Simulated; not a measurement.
**NbN: single-point calculation**

- system: NbN (Fm-3m, 2 atoms in the cell)
- method: DFT, PBE, PAW with the program's default frozen-core files, scalar-relativistic, no spin polarisation

Its volume is 0.93 times that of the source entry. It belongs to a series of runs on one base structure; here: volume scaled by 0.93, to set the pressure.

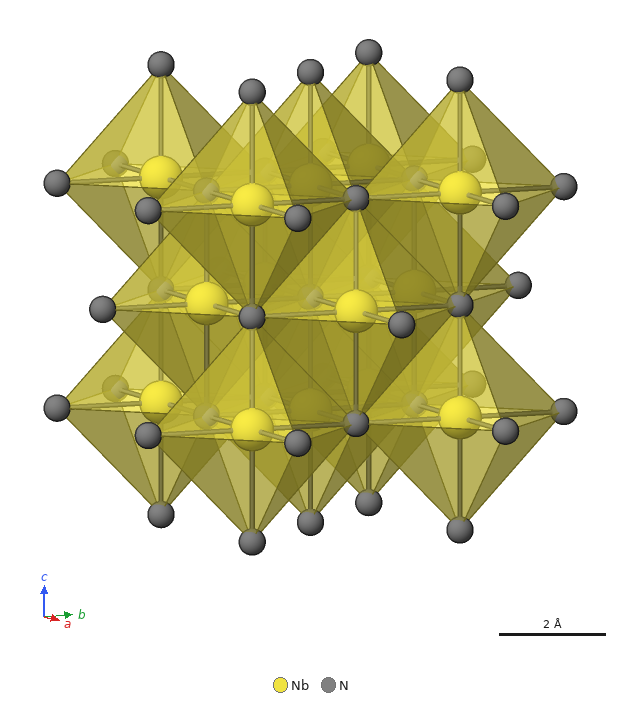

Fig. 1: The structure as given in the input (polyhedral view of the cell 4 times as large as that of the calculation, set on its symmetry axes, seen slightly off an axis; polyhedra are completed across the faces of the cell).

**The input**
```yaml
crystal:
  lattice:
    - [0.0, 2.1582293859, 2.1582293859]
    - [2.1582293859, 0.0, 2.1582293859]
    - [2.1582293859, 2.1582293859, 0.0]
  atoms:
    - { symbol: Nb, position: [0.0, 0.0, 0.0] }
    - { symbol: "N", position: [0.5, 0.5, 0.5] }
kpoints:
  mp_grid: { grid: [16, 16, 16] }
scf:
  occupations: { method: fermi_dirac, width: 0.1 }
hamiltonian:
  xc: pbe
  pseudopotentials: { kind: paw }
output:
  forces: true
  stress: true
  eigenvalues: true
```

Machine: 1 thread of Intel Xeon (Sapphire Rapids), 64 GiB of memory available, shared host.

Launch command:
```bash
dft run input.yaml --threads 1 --pin off --max-ram 3584MiB --backend cpu --events-out ev --progress --plain --runs-dir out
```

**What the program printed**
```
Engine: dft, x86_64-unknown-linux-gnu
Pseudopotentials: kind: paw
Pseudopotential: Nb, paw, valence charge 13, recommended cutoff 420 eV (normal), Nb.paw
Pseudopotential: N, paw, valence charge 5, recommended cutoff 420 eV (normal), N.paw
Functional definition: PBE
  parameter kappa = 0.804
  parameter beta = 0.06672455060314922
  exchange = pbe_x(kappa = kappa, mu = beta*pi^2/3)
  correlation = pbe_c(beta = beta)
Crystal: 2 atoms, lattice volume = 20.106 Å³
Basis set: ecut = 420 eV, 411 PW (Γ), exchange–correlation on 48×48×48 points (8 copies of the dense FFT grid, shifted against one another)
Bands: 13, of which v1, the nominal top of the filled ones, is band 9 counted from 1 (8 counted from 0)
Symmetry: 48 space group operations
Space group: Fm-3m (ITA 225), of the structure as read, at distance tolerance 2.7e-5 Å
k-points: 145 of 4096
Non-local potential: Nb, projectors of the file, l = 0: 3, l = 1: 2, l = 2: 2, l = 3: 1
Non-local potential: N, projectors of the file, l = 0: 2, l = 1: 2, l = 2: 1
PAW form: soft (Blöchl's): semilocal exchange-correlation on the pseudo side does not see the compensation charge
PAW one-centre angular grid: Nb, 590 points (default); XC on 64 Gauss nodes
PAW one-centre angular grid: N, 110 points (default); XC on 64 Gauss nodes
Initial density: superposition of atomic densities (neutral atoms: chi_scale 0, normalization atom), corrected by the library's trained network
Initial wavefunctions: pseudopotential atomic-orbital guess
Functional: x = pbe(κ = 0.804, μ = 0.2195149727645171), c = pbe(β = 0.06672455060314922)
SCF iter   1: F=—  HF=-4938.110412 eV  |F-HF|=—  |Δ(HF+E_count)|=         —  Δρ=1.98e-3  dr2=3.10e-4  ethr=1.77e-3  ⟨swp⟩=5.0  Hψ=22197  notcnv=0  defer=11
automatic band count: the SCF goes on with 17 bands, as 13 were too few: the levels above may hold too much charge
preconditioner: auto → none  [metal: Δε(μ)=0.028 eV  Ē_g=15.641 eV  σ=0.100 eV  W_gap=0.07  n_scr=8 (ndim 8)  ℏωp=26.2 eV  f_vac=0.000  D(μ)=0.97/eV (n_scr^D=14)  sad-step TF]
SCF iter   2: F=—  HF=-4938.110414 eV  |F-HF|=—  |Δ(HF+E_count)|=   2.00e-6  Δρ=1.16e-3  dr2=1.22e-4  ethr=1.72e-6  ⟨swp⟩=2.4  Hψ=4602  notcnv=0  defer=9
SCF iter   3: F=—  HF=-4938.110509 eV  |F-HF|=—  |Δ(HF+E_count)|=   9.49e-5  Δρ=1.25e-4  dr2=2.51e-6  ethr=6.76e-7  ⟨swp⟩=2.5  Hψ=2960  notcnv=0  defer=9
SCF iter   4: F=—  HF=-4938.110505 eV  |F-HF|=—  |Δ(HF+E_count)|=   3.71e-6  Δρ=3.10e-5  dr2=6.07e-8  ethr=1.39e-8  ⟨swp⟩=2.1  Hψ=3456  notcnv=0  defer=9
iter 5 did not close the SCF: its close was put off for the readings that it lacked (scf_convergence_deferred on its scf_iter line)
SCF iter   5: F=-4938.110505 eV  HF=-4938.110505 eV  |F-HF|=5.98e-10  |Δ(HF+E_count)|=   1.29e-7  Δρ=6.91e-6  dr2=4.05e-9  ethr=3.37e-10  ⟨swp⟩=2.5  Hψ=3226  notcnv=0  defer=9
SCF iter   6: F=-4938.110505 eV  HF=-4938.110505 eV  |F-HF|=1.27e-10  |Δ(HF+E_count)|=   2.07e-9  Δρ=1.33e-6  dr2=1.76e-10  ethr=2.25e-11  ⟨swp⟩=3.9  Hψ=8660  notcnv=0
SCF 1 converged in 6 iterations: F = -4938.110505 eV  dr2 = 1.76e-10
  greatest PAW one-centre occupation: 0.998 electrons in one spin orbital (limit 2), on the Nb atom at site 0 (counted from 0), in its partial waves of l = 0
```

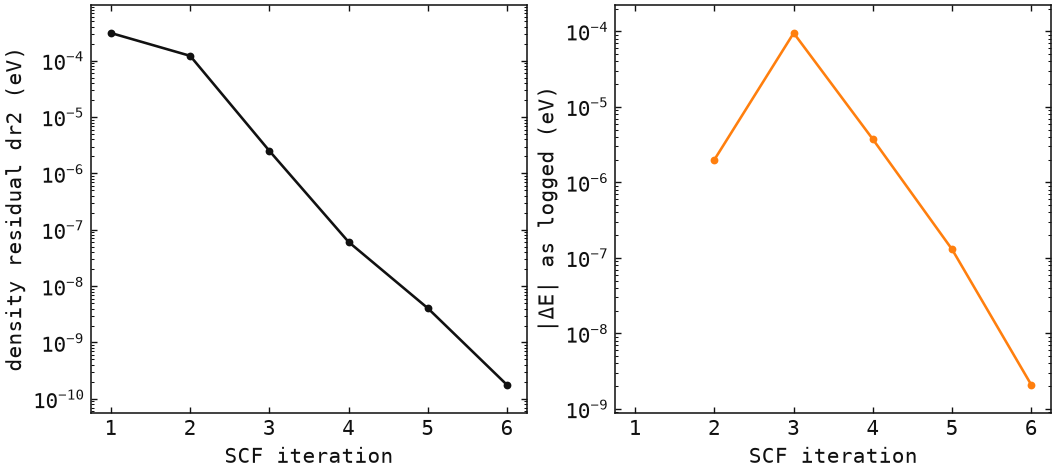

Fig. 2: Convergence of the self-consistent field: density residual dr2 and size of the energy change against the SCF iteration. The residual falls at every step.

```
SCF converged after 6 iterations
Free energy (F): -4938.110505 eV
Harris-Foulkes:  -4938.110505 eV  (|F-HF|=1.27e-10)
Internal energy: -4938.079495 eV  (E = F + TS)
E sigma→0 (E₀):  -4938.095000 eV
Entropy (-TS):   -0.031010 eV (-15.505 meV/atom)
Fermi energy:    21.837944 eV
--- Per-component energies (eV) ---
  E_band       = 10.211338
  E_kinetic    = 533.695846
  E_local      = -685.828067  (includes V_loc(G=0)·N_el)
  E_nonlocal   = 164.124469
  E_hartree    = 209.091805
  E_xc         = -238.761889
  E_vxc        = -293.672869  (∫ρ·V_xc dr)
  E_paw        = -3200.486681  (= ΣΔE_a)
  E_vpaw       = -126.291448  (= ΣTr[D̂ρ^β])
  E_aug_tail   = 0.000105  (compensation charges beyond the density's cutoff)
  E_ewald      = -1719.915083
  E_smearing   = -0.031010  (= −TS)
  E_closure    = 0.000000  (closes the sum)
  Σ components = -4938.110505   (vs F -4938.110505, Δ=0.00e0)
--- Forces (eV/Å), atoms counted from 1 ---
  atom   1  Nb    -0.00000000     0.00000000     0.00000000
  atom   2  N      0.00000000    -0.00000000     0.00000000
  max |Σ_I F_I| component: 5.32e-30 eV/Å
--- Stress (GPa, compression-positive) ---
       26.081824       0.000000       0.000000
        0.000000      26.081824      -0.000000
        0.000000      -0.000000      26.081824
  P = ⅓ Tr σ = 26.0818 GPa (260.818 kbar)
--- Band table (eV; the first three rows and the last of 145) ---
  k-point 0: bands = ["-34.5141", "-10.1209", "-10.1209", "-10.1209", "3.8778", "18.3355", "18.3355", "18.3355", "19.6859", "19.6859", "19.6859", "21.7048", "21.7048", "25.5505", "31.1603", "45.4502", "45.4502"]
  k-point 1: bands = ["-34.5076", "-10.1748", "-10.1250", "-10.1250", "3.9740", "17.8394", "17.9449", "17.9449", "19.8463", "19.8463", "19.9659", "22.1394", "22.1394", "25.7837", "31.4399", "44.4817", "44.9239"]
  k-point 2: bands = ["-34.4891", "-10.3256", "-10.1367", "-10.1367", "4.2489", "16.8712", "17.1812", "17.1812", "20.1972", "20.1972", "20.3863", "23.1513", "23.1513", "26.3948", "32.2090", "42.7645", "43.5394"]
  k-point 144: bands = ["-34.2840", "-10.8566", "-10.8566", "-10.5834", "5.2558", "14.8271", "15.6401", "15.6401", "21.7193", "21.7193", "24.9122", "25.7081", "26.8021", "34.2253", "34.2253", "34.3448", "38.7476"]
```

**Summary**

```tsv
quantity	value
outcome	converged
space group (tolerance 0.01 Å)	Fm-3m (225)
electrons treated	18
free energy	−4938.1105 eV
Fermi energy	21.838 eV
pressure	26.08 GPa
largest force (length of the vector)	under 0.001 eV/Å
wall time	2.4 s
peak memory	0.38 GiB
```

**Remarks**

The cell is under a pressure of 26 GPa at this level, so it is not at its equilibrium volume.
